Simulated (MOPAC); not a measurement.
Frequency calculation of Al2H6S2 (part 1 of 3)

Al2H6S2, SMILES [AlH2-]1[SH+][AlH2-][SH+]1, computed with MNDOD, closed shell (MOPAC 23.2.5).

The geometry was optimised with MNDOD.

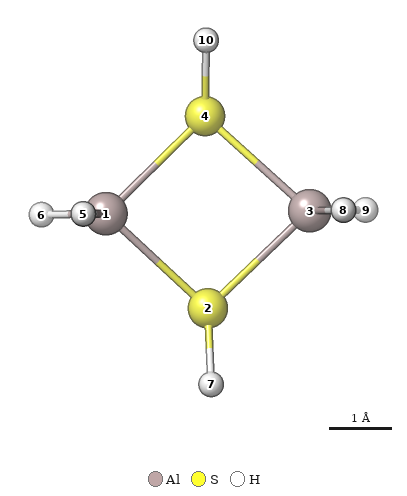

Figure 1. The structure (ball-and-stick view, seen at a tilt; atoms are numbered from 1 in the order of the input). Sticks mark near contacts. Bond lengths as drawn: Al–H 1.46 Å, Al–S 2.29 Å and H–S 1.34 Å.

**The input (al2h6s2.mop)**
```
mndod thermo(200,600,200) force aux(precision=9) threads=1
Al2H6S2, MNDOD

Al    -0.657914 +1     1.219425 +1    -0.889512 +1
S      0.264090 +1     1.026660 +1     1.198045 +1
Al     0.645335 +1    -1.213655 +1     0.914019 +1
S     -0.865297 +1    -1.060208 +1    -0.801138 +1
H      0.330547 +1     1.632524 +1    -1.881122 +1
H     -1.955279 +1     1.877539 +1    -0.843156 +1
H      1.160172 +1     1.883244 +1     1.706253 +1
H      1.994718 +1    -1.474046 +1     0.421694 +1
H      0.117512 +1    -1.991938 +1     2.024895 +1
H     -0.850088 +1    -1.852698 +1    -1.881375 +1
```

Command:
```bash
mopac al2h6s2.mop
```

**Log**
```
MOPAC v23.2.5
MNDOD CALCULATION RESULTS

 *  MNDOD      - The MNDOD Hamiltonian to be used
 *  FORCE      - FORCE CALCULATION SPECIFIED
 *  THREADS=1  - MULTI-THREADING NOT USED
 *  AUX        - OUTPUT AUXILIARY INFORMATION
 *  THERMO     - THERMODYNAMIC QUANTITIES TO BE CALCULATED
mndod thermo(200,600,200) force aux(precision=9) threads=1
 Al2H6S2, MNDOD

   ATOM   CHEMICAL          X               Y               Z
  NUMBER   SYMBOL      (ANGSTROMS)     (ANGSTROMS)     (ANGSTROMS)

     1      Al         -0.65791400  *   1.21942500  *  -0.88951200  *
     2       S          0.26409000  *   1.02666000  *   1.19804500  *
     3      Al          0.64533500  *  -1.21365500  *   0.91401900  *
     4       S         -0.86529700  *  -1.06020800  *  -0.80113800  *
     5       H          0.33054700  *   1.63252400  *  -1.88112200  *
     6       H         -1.95527900  *   1.87753900  *  -0.84315600  *
     7       H          1.16017200  *   1.88324400  *   1.70625300  *
     8       H          1.99471800  *  -1.47404600  *   0.42169400  *
     9       H          0.11751200  *  -1.99193800  *   2.02489500  *
    10       H         -0.85008800  *  -1.85269800  *  -1.88137500  *

          CARTESIAN COORDINATES

    NO.       ATOM           X           Y           Z

     1        Al         -0.6579      1.2194     -0.8895
     2         S          0.2641      1.0267      1.1980
     3        Al          0.6453     -1.2137      0.9140
     4         S         -0.8653     -1.0602     -0.8011
     5         H          0.3305      1.6325     -1.8811
     6         H         -1.9553      1.8775     -0.8432
     7         H          1.1602      1.8832      1.7063
     8         H          1.9947     -1.4740      0.4217
     9         H          0.1175     -1.9919      2.0249
    10         H         -0.8501     -1.8527     -1.8814

           Empirical Formula: H6 Al2 S2  =    10 atoms

      MOLECULAR POINT GROUP   :   C2

      RHF CALCULATION, NO. OF DOUBLY OCCUPIED LEVELS = 12

          HEAT OF FORMATION =     -98.268763 KCALS/MOLE

          CARTESIAN COORDINATE DERIVATIVES

   NUMBER  ATOM         X            Y            Z

     1      Al     -0.001693    -0.009144     0.008899
     2       S     -0.022141     0.025608    -0.015006
     3      Al      0.007542    -0.004539    -0.007695
     4       S     -0.003329     0.019580     0.007311
     5       H     -0.006717     0.003334    -0.006483
     6       H      0.001592     0.007789    -0.000484
     7       H      0.026731    -0.026543     0.018375
     8       H     -0.007084     0.001469    -0.006951
     9       H     -0.008912     0.001548     0.004274
    10       H      0.014010    -0.019103    -0.002240

 DIPOLE           X         Y         Z       TOTAL
 POINT-CHG.     0.126    -0.131    -0.801     0.821
 HYBRID        -0.152     0.157     1.019     1.042
 SUM           -0.025     0.026     0.218     0.221

          GRADIENT NORM =   0.06933

          MOLECULAR WEIGHT =  124.13

          ROTATIONAL CONSTANTS IN CM(-1)

          A =    0.09371898   B =    0.09349291   C =    0.04968085

           PRINCIPAL MOMENTS OF INERTIA IN UNITS OF 10**(-40)*GRAM-CM**2

          A =      298.7014   B =      299.4237   C =      563.4765

          ORIENTATION OF MOLECULE IN FORCE CALCULATION

    NO.       ATOM         X         Y         Z

     1         Al      -1.2128   -1.1173    0.1680
     2          S       1.0774   -1.1173    0.1680
     3         Al       1.1606    1.1714    0.1680
     4          S      -1.0239    1.0618   -0.5128
     5          H      -1.7535   -1.2143    1.5205
     6          H      -1.7482   -1.9639   -0.8879
     7          H       1.8293   -1.8969    0.9566
     8          H       1.2770    1.7079    1.5206
     9          H       2.0262    1.6760   -0.8877
    10          H      -1.9357    2.0072   -0.2485

    FIRST DERIVATIVES WILL BE USED IN THE CALCULATION OF SECOND DERIVATIVES

          ESTIMATED TIME TO COMPLETE CALCULATION =        0.47 SECONDS

    FOR POINT-GROUP C2   THERE ARE   2 UNIQUE SYMMETRY FUNCTIONS.

 STEP:   1 TIME =     0.01 SECS, INTEGRAL =      0.01 TIME LEFT: 172799.98
 STEP:   2 TIME =     0.01 SECS, INTEGRAL =      0.02 TIME LEFT: 172799.97
 STEP:   3 TIME =     0.01 SECS, INTEGRAL =      0.03 TIME LEFT: 172799.96
 STEP:   4 TIME =     0.01 SECS, INTEGRAL =      0.04 TIME LEFT: 172799.96
 STEP:   5 TIME =     0.01 SECS, INTEGRAL =      0.04 TIME LEFT: 172799.95
 STEP:   6 TIME =     0.01 SECS, INTEGRAL =      0.05 TIME LEFT: 172799.94
 STEP:   7                       INTEGRAL =      0.05 TIME LEFT: 172799.94
 STEP:   8                       INTEGRAL =      0.05 TIME LEFT: 172799.94
 STEP:   9                       INTEGRAL =      0.05 TIME LEFT: 172799.94
 STEP:  10                       INTEGRAL =      0.05 TIME LEFT: 172799.94
 STEP:  11                       INTEGRAL =      0.05 TIME LEFT: 172799.94
 STEP:  12                       INTEGRAL =      0.05 TIME LEFT: 172799.94
 STEP:  13 TIME =     0.01 SECS, INTEGRAL =      0.06 TIME LEFT: 172799.93
 STEP:  14 TIME =     0.01 SECS, INTEGRAL =      0.07 TIME LEFT: 172799.93
 STEP:  15 TIME =     0.01 SECS, INTEGRAL =      0.07 TIME LEFT: 172799.92
 STEP:  16 TIME =     0.01 SECS, INTEGRAL =      0.09 TIME LEFT: 172799.91
 STEP:  17 TIME =     0.01 SECS, INTEGRAL =      0.09 TIME LEFT: 172799.90
 STEP:  18 TIME =     0.01 SECS, INTEGRAL =      0.10 TIME LEFT: 172799.89
 STEP:  19 TIME =     0.01 SECS, INTEGRAL =      0.11 TIME LEFT: 172799.88
 STEP:  20 TIME =     0.01 SECS, INTEGRAL =      0.12 TIME LEFT: 172799.88
 STEP:  21 TIME =     0.01 SECS, INTEGRAL =      0.12 TIME LEFT: 172799.87
 STEP:  22                       INTEGRAL =      0.12 TIME LEFT: 172799.87
 STEP:  23                       INTEGRAL =      0.12 TIME LEFT: 172799.87
 STEP:  24                       INTEGRAL =      0.12 TIME LEFT: 172799.87
 STEP:  25                       INTEGRAL =      0.12 TIME LEFT: 172799.87
 STEP:  26                       INTEGRAL =      0.12 TIME LEFT: 172799.87
 STEP:  27                       INTEGRAL =      0.12 TIME LEFT: 172799.87
 STEP:  28                       INTEGRAL =      0.12 TIME LEFT: 172799.87
 STEP:  29                       INTEGRAL =      0.12 TIME LEFT: 172799.87
 STEP:  30                       INTEGRAL =      0.12 TIME LEFT: 172799.87

(To convert to Hartree/Bohr^2, multiply by (10^(-21) x N x a0^2)/(4.184 x 627.51) =  0.0642)

           FORCE MATRIX IN MILLIDYNES/ANGSTROM

                 Al  1       S  2      Al  3       S  4       H  5       H  6
 ------------------------------------------------------------------------------
    Al    1   4.957900
     S    2   1.266305   6.705370
    Al    3   0.628184   1.266199   4.957900
     S    4   1.264722   0.465449   1.266305   6.705370
     H    5   2.059751   0.205031   0.073810   0.205396   2.301679
     H    6   2.086526   0.172142   0.073686   0.171916   0.216372   2.322392
     H    7   0.133559   4.879965   0.134228   0.048334   0.017226   0.019325
     H    8   0.073716   0.204943   2.059665   0.204900   0.016444   0.012375
     H    9   0.073678   0.172083   2.086586   0.172107   0.012381   0.012922
     H   10   0.134771   0.048627   0.133464   4.880004   0.017590   0.019476

                  H  7       H  8       H  9       H 10
 ------------------------------------------------------
     H    7   5.020141
     H    8   0.016986   2.301679
     H    9   0.019302   0.216372   2.322392
     H   10   0.019965   0.017226   0.019325   5.020141

          HEAT OF FORMATION =     -98.268763 KCALS/MOLE

          ZERO POINT ENERGY      32.015 KCAL/MOL

           NORMAL COORDINATE ANALYSIS (Total motion = 1 Angstrom)

   Root No.       1         2         3         4         5         6         7         8

                 1 A       1 B       2 A       3 A       4 A       2 B       3 B       5 A

                  63.5      91.3     134.5     318.2     334.0     396.7     414.4     445.6

           1   -0.0072    0.0048    0.0332   -0.0303   -0.0899    0.0348    0.0530   -0.0016
           2   -0.0255   -0.0050    0.0286   -0.0285    0.0923    0.0275   -0.0549    0.0018
           3   -0.0596    0.0015   -0.0107    0.0046   -0.0289   -0.0193    0.0172   -0.0005
           4   -0.0104   -0.0094    0.0403   -0.0136    0.0760   -0.0246   -0.0490    0.0045
           5    0.0108    0.0098   -0.0418    0.0135    0.0737   -0.0237    0.0508    0.0044
           6    0.0555    0.0167    0.0141   -0.0197   -0.0004   -0.0000   -0.0046   -0.0001
           7    0.0258    0.0048   -0.0298    0.0289    0.0899    0.0287    0.0530    0.0016
           8    0.0063   -0.0050   -0.0321    0.0300   -0.0922    0.0337   -0.0549   -0.0018
           9   -0.0596    0.0016   -0.0107    0.0044    0.0290    0.0193    0.0171    0.0006
          10   -0.0071   -0.0036   -0.0406    0.0182   -0.0759   -0.0246   -0.0457   -0.0045
          11    0.0073    0.0037    0.0421   -0.0183   -0.0738   -0.0237    0.0473   -0.0045
          12    0.0566   -0.0209   -0.0121   -0.0096   -0.0002    0.0000   -0.0260   -0.0000
          13   -0.0849   -0.0435    0.0424   -0.0044   -0.0157    0.0987    0.0687    0.1564
          14   -0.1128    0.0452    0.0391    0.0005    0.0165    0.1029   -0.0719   -0.1629
          15   -0.0978   -0.0141   -0.0052    0.0160   -0.0047    0.0229    0.0222    0.0508
          16    0.0687    0.0255    0.0374   -0.0440    0.0478   -0.0607    0.0843   -0.1319
          17    0.0231   -0.0267    0.0316   -0.0354   -0.0510   -0.0347   -0.0867    0.1375
          18   -0.1380    0.0085   -0.0141    0.0216    0.0163    0.0772    0.0268   -0.0433
          19   -0.0075    0.1478   -0.0823   -0.1575    0.1174   -0.1217   -0.0775   -0.0463
          20    0.0079   -0.1532    0.0852    0.1621    0.1187   -0.1172    0.0798   -0.0445
          21    0.0484   -0.3016    0.2607    0.2719    0.0048    0.0001    0.0577    0.0000
          22    0.1154   -0.0435   -0.0408   -0.0006    0.0156    0.1059    0.0686   -0.1565
          23    0.0811    0.0452   -0.0408    0.0046   -0.0164    0.0955   -0.0719    0.1629
          24   -0.0979   -0.0140   -0.0053    0.0159    0.0056   -0.0231    0.0225   -0.0506
          25   -0.0256    0.0256   -0.0330    0.0373   -0.0480   -0.0366    0.0842    0.1321
          26   -0.0677   -0.0268   -0.0362    0.0424    0.0512   -0.0596   -0.0865   -0.1377
          27   -0.1380    0.0082   -0.0141    0.0217   -0.0151   -0.0771    0.0275    0.0424
          28   -0.0076    0.0441   -0.0029    0.0618   -0.1191   -0.1217   -0.0529    0.0463
          29    0.0078   -0.0457    0.0032   -0.0628   -0.1169   -0.1173    0.0544    0.0445
          30    0.0484    0.3637    0.2863    0.3424    0.0060   -0.0001   -0.0998    0.0001

   Root No.       9        10        11        12        13        14        15        16

                 4 B       5 B       6 A       7 A       8 A       6 B       9 A       7 B

                 452.4     472.9     481.0     515.7     604.2     649.2     686.4     739.4

           1    0.0189    0.0006    0.0666   -0.0060   -0.0013    0.0091   -0.0057    0.0139
           2    0.0229   -0.0007    0.0615    0.0019    0.0012    0.0050    0.0060   -0.0143
           3    0.0148    0.0001   -0.0086    0.0246   -0.0005   -0.0119   -0.0019    0.0045
           4   -0.0180   -0.0029   -0.0558    0.0060    0.0079   -0.0154   -0.0114   -0.0015
           5   -0.0174    0.0031    0.0579   -0.0062    0.0076   -0.0148   -0.0110    0.0015
           6    0.0001    0.0128   -0.0114   -0.0137    0.0001   -0.0000   -0.0000   -0.0025
           7    0.0235    0.0006   -0.0639   -0.0017    0.0013    0.0054    0.0058    0.0139
           8    0.0181   -0.0007   -0.0643    0.0060   -0.0013    0.0089   -0.0060   -0.0144
           9   -0.0148    0.0003   -0.0086    0.0246    0.0004    0.0119    0.0018    0.0045
          10   -0.0180    0.0012    0.0539   -0.0014   -0.0079   -0.0154    0.0114   -0.0021
          11   -0.0175   -0.0012   -0.0559    0.0014   -0.0076   -0.0148    0.0110    0.0022
          12   -0.0000   -0.0134    0.0241   -0.0161    0.0000    0.0000   -0.0000    0.0014
          13   -0.1258    0.1513    0.0073   -0.1483    0.0161    0.0618    0.1340   -0.1517
          14   -0.1417   -0.1558   -0.0014   -0.1593   -0.0158    0.0648   -0.1386    0.1571
          15   -0.0612    0.0493   -0.0316   -0.0543    0.0052    0.0171    0.0436   -0.0494
          16    0.1518   -0.1527    0.0959    0.1470    0.0972   -0.0184    0.1305   -0.1539
          17    0.1058    0.1574    0.0759    0.0966   -0.1018   -0.0123   -0.1353    0.1595
          18   -0.1339   -0.0489   -0.0470   -0.1388    0.0322    0.0202    0.0423   -0.0498
          19    0.0105    0.0176   -0.0999   -0.0051   -0.2299    0.2459    0.0614   -0.0111
          20    0.0096   -0.0181    0.1027    0.0040   -0.2220    0.2372    0.0592    0.0121
          21   -0.0003   -0.0286    0.0801    0.0076   -0.0002    0.0001   -0.0000    0.0191
          22   -0.1449    0.1514    0.0025    0.1652   -0.0163    0.0671   -0.1341   -0.1518
          23   -0.1218   -0.1559   -0.0088    0.1418    0.0158    0.0593    0.1387    0.1572
          24    0.0616    0.0483   -0.0311   -0.0542   -0.0048   -0.0171   -0.0430   -0.0487
          25    0.1102   -0.1526   -0.0811   -0.1036   -0.0974   -0.0121   -0.1305   -0.1539
          26    0.1490    0.1573   -0.0912   -0.1416    0.1020   -0.0188    0.1353    0.1595
          27    0.1336   -0.0496   -0.0476   -0.1394   -0.0310   -0.0199   -0.0421   -0.0497
          28    0.0104    0.0074    0.0666    0.0024    0.2300    0.2460   -0.0614   -0.0043
          29    0.0098   -0.0076   -0.0682   -0.0012    0.2219    0.2372   -0.0592    0.0051
          30    0.0004    0.0367    0.1338    0.0096   -0.0003   -0.0001   -0.0000   -0.0243

   Root No.      17        18        19        20        21        22        23        24

                 8 B      10 A       9 B      11 A      10 B      12 A      13 A      11 B

                 854.3     868.6    1971.7    1974.3    2011.4    2016.7    2949.7    2950.1
```

The MOPAC run behind this (10 atoms in its input) took 0.16 s (wall time) on one thread of Intel Xeon 6975P-C (Granite Rapids). The host was shared with other jobs, which can slow a run.
